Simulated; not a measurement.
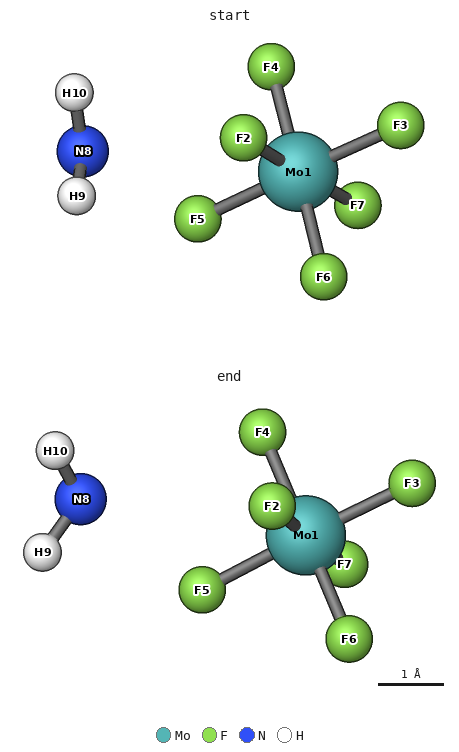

The structure of MoNH$_{2}$F$_{6}$ (multiplicity 2) before (top) and after (bottom) a relaxation, at one scale.

A ball-and-stick model, seen at a tilt.

The run was meant to prepare an end point of a later path (reaction) calculation, from a guessed geometry; whether the relaxed structure still is that end point isn't judged here.

These are results of an electronic-structure code, UKS PBE/def2-SVP, not measurements. Set-up: collinear spin; force threshold 0.03 eV/Å; at most 50 steps.

### Describe what moved and what it gained.

Over 16 accepted moves (18 points after the start) the energy falls by 0.057 eV. The largest force component goes from 1.1 to 0.021 eV/Å. The line search rejected the trial steps at points 7, 13 of the run, counted from 0. The forces were under the threshold at step 5 (counted from 0), but the run went on from there. The atom that moves furthest after the best rigid fit is H9 (0.72 Å). By element the largest moves are H 0.72 Å, F 0.51 Å, N 0.21 Å, Mo 0.13 Å. Near-neighbour distances that change, for instance: Mo1–F2 1.809 → 1.839 Å. Cost: 56 s on 4 threads of AMD EPYC 7B13 (Zen 3) (shared host), peak memory 0.33 GiB.

Limits of the set-up: the start holds two separate molecules, 2.5 Å apart at their closest, whose relative position is a soft coordinate and is computed without a dispersion correction.
